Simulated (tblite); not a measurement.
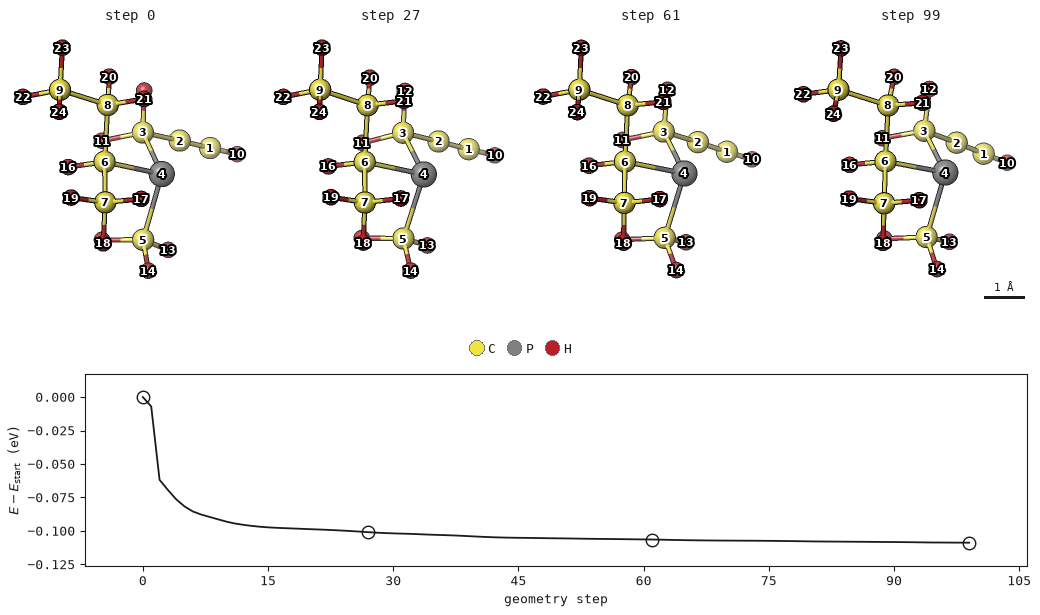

Frames of a relaxation of C8H15P, marked on the history of the run. The picture is a ball-and-stick view, seen from a free direction.

Computed with GFN2-xTB geometry optimisation, gas phase (tblite). 

Q: Describe the path.

A: The energy falls by 0.109 eV in 99 geometry steps. An H atom moves most after the best rigid fit: 0.34 Å. Largest moves by element: H 0.34 Å, C 0.22 Å, P 0.13 Å. Near-neighbour distances that change, for instance: C–P 1.838 → 1.879 Å, C–C 1.457 → 1.441 Å, C–C 1.212 → 1.197 Å, C–H 1.086 → 1.099 Å. Among the angles between lasting bonds that change: C–P–C 99.3° → 96.2°, C–P–C 101.0° → 98.0°, P–C–H 110.3° → 107.6°. From step 0 to 27: an H atom moves most (0.12 Å), energy −0.101 eV. From step 27 to 61: an H atom moves most (0.14 Å), energy −0.005 eV. From step 61 to 99: an H atom moves most (0.16 Å), energy −0.002 eV.

Timing: the GFN2-xTB geometry optimisation behind this (24 atoms in its input) took 0.74 s of wall time on one thread of Arm Neoverse V2, with a peak memory of 0.18 GiB. The host was shared with other jobs.
